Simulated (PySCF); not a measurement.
Cu(phosphinine)(CN) (C$_{6}$H$_{5}$CuNP).

Method: PBE/def2-SVPD; geometry: GFN2-xTB; program: PySCF. This is a single-reference result, which may miss multireference character in this system. No frequency check shows the geometry to be a minimum. GFN2-xTB bond lengths at metals and heavier atoms can be off by up to 0.1 Å and shapes distorted, which carries into these values.

Cartesian coordinates (Å):

```
Cu1     -1.6490   -0.0033   -0.0372
P2       0.5901   -0.0056   -0.0877
C3       1.6643    1.3494   -0.0261
C4       3.0375    1.2251    0.0516
C5       3.6995    0.0012    0.0913
C6       3.0427   -1.2150    0.0526
C7       1.6701   -1.3453   -0.0250
H8       1.2310    2.3422   -0.0522
H9       3.6310    2.1290    0.0861
H10      4.7777    0.0035    0.1558
H11      3.6400   -2.1164    0.0878
H12      1.2409   -2.3399   -0.0503
C13     -3.5514    0.0030    0.0648
N14     -4.7039    0.0072    0.1302
```

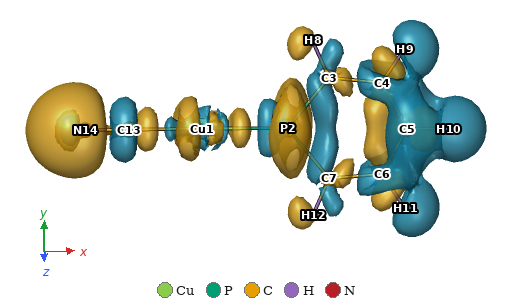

Change of the electron density in a uniform field of 0.10 V/Å, surfaces at ±0.0008 e/Å³ (yellow: gain, teal: loss).

> Along which Cartesian direction does the field point?

Along +x: electrons gather on the −x side, against the field.

> What dipole is induced, and what polarisability does it imply?

The induced dipole is 1.05 D (along the field); α along this axis, from the fields in both directions, is 208 bohr³ (30.8 Å³).

> Which atoms gain and lose the most charge?

Electrons gather most on N14 (Hirshfeld charge changes by −0.016 e) and leave C5 most (+0.007 e); 0.050 electrons are displaced in all.

The PySCF run behind this (14 atoms in its input) needed 7.8 min (wall time) on one thread of Intel Xeon at 2.5 GHz (Skylake/Cascade Lake). The host was shared with other jobs, which can slow a run.
